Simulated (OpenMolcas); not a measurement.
**Excited-state calculation, with input and output: CoHCl₅ (charge −3) (part 1 of 4)**

CoHCl₅, charge −3, multiplicity 5, computed with MC-PDFT (ftPBE)/ANO-RCC-VDZP, DKH2 (OpenMolcas 26.06).

The geometry comes from this level: GFN2-xTB.

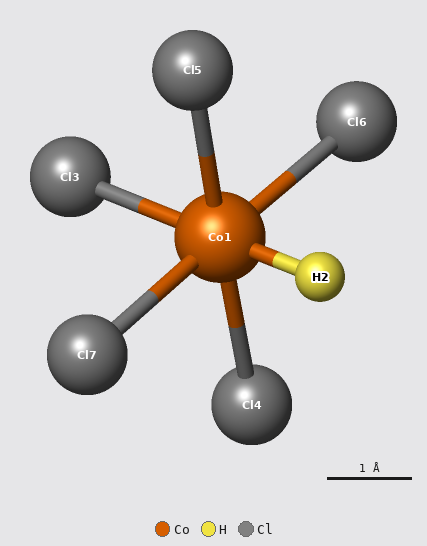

*The structure (ball-and-stick view, seen at a tilt; atoms are numbered from 1 in the order of the input). Sticks mark near contacts.*

Bond lengths as drawn: Cl–Co 2.36 to 2.57 Å and Co–H 1.56 Å.

## Summary

- outcome: converged
- total energy: −3701.424230 hartree
- basis functions: 129
- hardware: 1 thread of Arm Neoverse V2, 24 GiB of memory available, shared host
- wall time: 29 s
- peak memory: 0.18 GiB

## Input
```
>>> EXPORT MOLCAS_PRINT=2

&GATEWAY
 COORD
 7
 angstrom
 Co      -0.002620      -0.004570       0.097190
 H       -0.012650      -0.002150       1.657530
 Cl       0.018240       0.011080      -2.258550
 Cl       2.564890       0.007250       0.146090
 Cl      -2.573010      -0.004850       0.106610
 Cl      -0.002710       2.567220       0.131780
 Cl       0.007850      -2.573980       0.119340
 BASIS=ANO-RCC-VDZP
 GROUP=NoSym
 RICD

&SEWARD

&RASSCF
 FILEORB=$CurrDir/step2.RasOrb
 SPIN=5
 NACTEL=6 0 0
 INACTIVE=55
 RAS2=5
 CIROOT=5 5 1
 ORBLISTING=Nothing

&MCPDFT
 KSDFT=FT:PBE
```

Run as:
```bash
export MOLCAS_MEM=1860
pymolcas step6.inp > step6.log
```

## Output
```
--- Start Module: gateway ---

                                              &GATEWAY

                       available to each process: 1.9 GB of memory, 1 thread

++    Symmetry information:
      ---------------------

                    Character Table for C1

                             E
                    a        1  x, y, xy, Rz, z, xz, Ry, yz, Rx, I
--

++    Basis set information:
      ----------------------

      Basis set label: CO.ANO-RCC...5S4P2D1F.

      Electronic valence basis set:
      ------------------
      Associated Effective Charge  27.000000 au
      Associated Actual Charge     27.000000 au
      Nuclear Model: Point charge

      Shell  nPrim  nBasis  Cartesian Spherical Contaminant
         s      21       5        X
         p      15       4        X
         d      10       2                 X
         f       6       1                 X

      Basis set label: H.ANO-RCC...2S1P.

      Electronic valence basis set:
      ------------------
      Associated Effective Charge   1.000000 au
      Associated Actual Charge      1.000000 au
      Nuclear Model: Point charge

      Shell  nPrim  nBasis  Cartesian Spherical Contaminant
         s       8       2        X
         p       4       1        X

      Basis set label: CL.ANO-RCC...4S3P1D.

      Electronic valence basis set:
      ------------------
      Associated Effective Charge  17.000000 au
      Associated Actual Charge     17.000000 au
      Nuclear Model: Point charge

      Shell  nPrim  nBasis  Cartesian Spherical Contaminant
         s      17       4        X
         p      12       3        X
         d       5       1                 X
--

++    Molecular structure info:
      -------------------------

                    ************************************************
                    **** Cartesian Coordinates / bohr, angstrom ****
                    ************************************************

     Center  Label                x              y              z                     x              y              z
        1      CO1             -0.004951      -0.008636       0.183662             -0.002620      -0.004570       0.097190
        2      H2              -0.023905      -0.004063       3.132278             -0.012650      -0.002150       1.657530
        3      CL3              0.034469       0.020938      -4.268041              0.018240       0.011080      -2.258550
        4      CL4              4.846940       0.013701       0.276070              2.564890       0.007250       0.146090
        5      CL5             -4.862284      -0.009165       0.201464             -2.573010      -0.004850       0.106610
        6      CL6             -0.005121       4.851343       0.249028             -0.002710       2.567220       0.131780
        7      CL7              0.014834      -4.864117       0.225520              0.007850      -2.573980       0.119340

                    ***************************************
                    *    InterNuclear Distances / bohr    *
                    ***************************************

               1 CO1           2 H2            3 CL3           4 CL4           5 CL5           6 CL6
    1 CO1      0.000000
    2 H2       2.948680        0.000000
    3 CL3      4.451976        7.400591        0.000000
    4 CL4      4.852822        5.646536        6.618827        0.000000
    5 CL5      4.857366        5.656820        6.629899        9.709537        0.000000
    6 CL6      4.860418        5.646985        6.613493        6.851716        6.871596        0.000000
    7 CL7      4.855702        5.663115        6.637488        6.866215        6.881673        9.715509

               7 CL7
    7 CL7      0.000000

                    *******************************************
                    *    InterNuclear Distances / angstrom    *
                    *******************************************

               1 CO1           2 H2            3 CL3           4 CL4           5 CL5           6 CL6
    1 CO1      0.000000
    2 H2       1.560374        0.000000
    3 CL3      2.355884        3.916224        0.000000
    4 CL4      2.568003        2.988018        3.502533        0.000000
    5 CL5      2.570407        2.993460        3.508392        5.138066        0.000000
    6 CL6      2.572023        2.988256        3.499710        3.625772        3.636292        0.000000
    7 CL7      2.569527        2.996791        3.512407        3.633444        3.641625        5.141226

               7 CL7
    7 CL7      0.000000
--

            Nuclear Potential Energy            906.95225419 au

--- Stop Module: gateway /rc=_RC_ALL_IS_WELL_ ---
--- Module gateway spent 2 seconds ---

--- Start Module: seward ---

                                              &SEWARD

                       available to each process: 1.9 GB of memory, 1 thread

               SEWARD will generate:
                  Multipole Moment integrals up to order  2
                  Kinetic Energy integrals
                  Nuclear Attraction integrals (point charge)
                  One-Electron Hamiltonian integrals
                  Velocity integrals
                  Relativistic Douglas-Kroll-Hess integrals:
                    - Parametrization         : EXP
                    - DKH order of Hamiltonian: 2
                    - DKH order of Properties : 0
                         - multipole moment operators
                         - electric potential operators
                         - contact operators
                  Orbital angular momentum around (  0.0029  -0.0003  -0.4343 )
                  Velocity quadrupole around (  0.0029  -0.0003  -0.4343 )
                  Atomic mean-field integrals
                  RI decomposed two-electron repulsion integrals stored Cholesky style
                   - acCD auxiliary basis
                   - CD Threshold:   1.00E-04

                   Integrals are discarded if absolute value <: 1.00E-14
                   Integral cutoff threshold is set to       <: 1.00E-16

            Nuclear Potential Energy            906.95225419 au

      Basis set specifications :
      Symmetry species         a
      Basis functions          129

--- Stop Module: seward /rc=_RC_ALL_IS_WELL_ ---
--- Module seward spent 6 seconds ---

--- Start Module: rasscf ---

                                              &RASSCF

                       available to each process: 1.9 GB of memory, 1 thread

      Header of the ONEINT file:
      --------------------------

      OrdInt status: non-squared

      Cartesian coordinates in angstrom:
      -----------------------------------------------------
      No.  Label        X            Y            Z
      -----------------------------------------------------
       1   CO1       -0.00262000  -0.00457000   0.09719000
       2   H2        -0.01265000  -0.00215000   1.65753000
       3   CL3        0.01824000   0.01108000  -2.25855000
       4   CL4        2.56489000   0.00725000   0.14609000
       5   CL5       -2.57301000  -0.00485000   0.10661000
       6   CL6       -0.00271000   2.56722000   0.13178000
       7   CL7        0.00785000  -2.57398000   0.11934000
      -----------------------------------------------------
      Nuclear repulsion energy =  906.95225419

++    Wave function specifications:
      -----------------------------

      Number of closed shell electrons         110
      Number of electrons in active shells       6
      Max number of holes in RAS1 space          0
      Max nr of electrons in RAS3 space          0
      Number of inactive orbitals               55
      Number of active orbitals                  5
      Number of secondary orbitals              69
      Spin quantum number                      2.0
      State symmetry                             1
--

++    Orbital specifications:
      -----------------------

      Symmetry species                           1
                                                 a
      Frozen orbitals                            0
      Inactive orbitals                         55
      Active orbitals                            5
      RAS1 orbitals                              0
      RAS2 orbitals                              5
      RAS3 orbitals                              0
      Secondary orbitals                        69
      Deleted orbitals                           0
      Number of basis functions                129
--

++    CI expansion specifications:
      ----------------------------

      Number of CSFs                             5
      Number of determinants                     5
      Number of root(s) required                 5
      Root chosen for geometry opt.              5
      CI roots used                              1     2     3     4     5
      weights                                0.200 0.200 0.200 0.200 0.200
      highest root included in the CI            5
      max. size of the explicit Hamiltonian      5
--

++    Optimization specifications:
      ----------------------------

      RASSCF algorithm: LK RI/DF
      Maximum number of macro iterations       200
      Maximum number of SX iterations          100
      Threshold for RASSCF energy            1.000E-08
      Threshold for max MO rotation          1.000E-01
      Threshold for max BLB element          1.000E-04
      Level shift parameter                  5.000E-01
      Make Quasi-Newton update
--

      The MO-coefficients are taken from the file:
      step2.RasOrb
      Title: RASSCF average (pseudo-natural) orbitals

      Total molecular charge   -3.00

      ************************************************************************************************************************
      *                                            Wave function control section                                             *
      ************************************************************************************************************************

                                         RASSCF iterations: Energy and convergence statistics
                                         ----------------------------------------------------

          iter iter root      energy       change     param      element    value   shift minimum  type update hh:mm:ss
 Nr of preliminary CI iterations:   1
      Total energies have been shifted. Add                -3000.00 au
        1   1    3    0  -697.00014597    0.00E+00  -2.86E-06   40  61 1  4.55E-06   0.59   0.00    SX    NO    0:00:01
        2   1    3    0  -697.00014597   -1.28E-10  -2.30E-06   40  61 1  3.32E-06   0.59   0.00    SX    NO    0:00:00
        3   1    3    0  -697.00014597   -6.73E-11  -1.87E-06   40  61 1  2.43E-06   0.59   0.00    SX    NO    0:00:00
        4   1    3    0  -697.00014597   -5.28E-11  -1.52E-06   41  61 1  1.83E-06   0.59   0.00    SX    NO    0:00:00
      Convergence after  4 iterations
        5   1    3    0  -697.00014597   -3.14E-11  -1.52E-06   41  61 1  1.37E-06   0.59   0.00    SX    NO    0:00:00

      ************************************************************************************************************************
                                                      Wave function printout:
                       occupation of active orbitals, and spin coupling of open shells (u,d: Spin up or down)
      ************************************************************************************************************************

      Note: transformation to natural orbitals
      has been made, which may change the order of the CSFs.

      printout of CI-coefficients larger than  0.05 for root  1
      energy=   -3697.026456
      conf/sym  11111     Coeff  Weight
             4  uuu2u  -0.55255 0.30531
             5  uuuu2  -0.83315 0.69414

      printout of CI-coefficients larger than  0.05 for root  2
      energy=   -3697.011182
      conf/sym  11111     Coeff  Weight
             2  u2uuu  -0.70903 0.50273
             3  uu2uu   0.70448 0.49629

      printout of CI-coefficients larger than  0.05 for root  3
      energy=   -3697.011145
      conf/sym  11111     Coeff  Weight
             2  u2uuu   0.70467 0.49657
             3  uu2uu   0.70949 0.50337

      printout of CI-coefficients larger than  0.05 for root  4
      energy=   -3697.009419
      conf/sym  11111     Coeff  Weight
             4  uuu2u  -0.83279 0.69354
             5  uuuu2   0.55248 0.30523

      printout of CI-coefficients larger than  0.05 for root  5
      energy=   -3696.942527
      conf/sym  11111     Coeff  Weight
             1  2uuuu   0.99963 0.99926

      Natural orbitals and occupation numbers for root  1
      sym 1:   1.000000   1.000000   1.000000   1.000000   2.000000

      Natural orbitals and occupation numbers for root  2
      sym 1:   1.000000   2.000000   1.000000   1.000000   1.000000

      Natural orbitals and occupation numbers for root  3
      sym 1:   1.000000   1.000000   2.000000   1.000000   1.000000

      Natural orbitals and occupation numbers for root  4
      sym 1:   1.000000   1.000000   1.000000   2.000000   1.000000

      Natural orbitals and occupation numbers for root  5
      sym 1:   2.000000   1.000000   1.000000   1.000000   1.000000

      ************************************************************************************************************************
      *                                                    Final results                                                     *
      ************************************************************************************************************************

++    Final optimization conditions:
      ------------------------------

      Average CI energy                           -3697.00014597
      RASSCF energy for state  5                  -3696.94252704
      Super-CI energy                                -0.00000000
      RASSCF energy change                           -0.00000000
      Max change in MO coefficients               1.712E-06
      Max non-diagonal density matrix element    -1.521E-06
      Maximum BLB matrix element                  1.373E-06
      (orbital pair  41,  61 in symmetry   1)
      Norm of electronic gradient            2.550E-01
--

      Final state energy(ies):
      ------------------------

::    RASSCF root number  1 Total energy:  -3697.02645624
::    RASSCF root number  2 Total energy:  -3697.01118216
::    RASSCF root number  3 Total energy:  -3697.01114498
::    RASSCF root number  4 Total energy:  -3697.00941941
::    RASSCF root number  5 Total energy:  -3696.94252704
      Von Neumann Entropy (Root   1) =  2.00000

      Mulliken population analysis for root number:  1
      -----------------------------------------------

++    Molecular charges:
      ------------------

      Mulliken charges per centre
      ---------------------------

                CO1     H2      CL3     CL4     CL5     CL6     CL7
      Total   26.0843  1.1864 17.6637 17.7655 17.7666 17.7671 17.7664

      N-E      0.9157 -0.1864 -0.6637 -0.7655 -0.7666 -0.7671 -0.7664

      Total electronic charge=  116.000000

      Total            charge=   -3.000000
--

      Expectation values of various properties for root number:  1
      -----------------------------------------------------------

++    Molecular properties:
      ---------------------

      Charge (e):
                      =   -3.0000
      Dipole Moment (debye):
      Origin of the operator (angstrom)=    0.0016   -0.0002   -0.2298
                   X= -2.2616E-03               Y= -4.6067E-02               Z= -4.3100E-01           Total=  4.3346E-01
      Center of Charge (angstrom)
                     X=    0.00033038               Y=    0.00317965               Z=    0.00437325
      Quadrupole Moment (debye*angstrom):
      Origin of the operator (angstrom)=    0.0016   -0.0002   -0.2298
                  XX= -1.4490E+02              XY= -1.1750E-02              XZ= -2.3793E-01              YY= -1.4500E+02
                  YZ= -6.3868E-02              ZZ= -1.1371E+02
      In traceless form (debye*angstrom)
                  XX= -1.5542E+01              XY= -1.7626E-02              XZ= -3.5690E-01              YY= -1.5699E+01
                  YZ= -9.5802E-02              ZZ=  3.1240E+01
--

      Mulliken spin population analysis for root number:  1
      ---------------------------------------------------

++    Molecular charges:
      ------------------

      Mulliken spin population per centre
      ---------------------------

                CO1     H2      CL3     CL4     CL5     CL6     CL7
      Total    3.6321  0.2083  0.0396  0.0302  0.0299  0.0300  0.0299

      Total electronic spin=    4.000000
--

      LoProp population analysis for root number:  1
      -----------------------------------------------

++    LoProp analysis:
      ----------------

++    Static properties:
      ------------------

      LoProp Charges per center

                   CO1      H2       CL3      CL4      CL5      CL6      CL7
      Nuclear     27.0000   1.0000  17.0000  17.0000  17.0000  17.0000  17.0000
      Electronic -25.1948  -1.4708 -17.8248 -17.8771 -17.8774 -17.8779 -17.8772

      Total        1.8052  -0.4708  -0.8248  -0.8771  -0.8774  -0.8779  -0.8772
--

      Natural Bond Order analysis for root number:  1
```
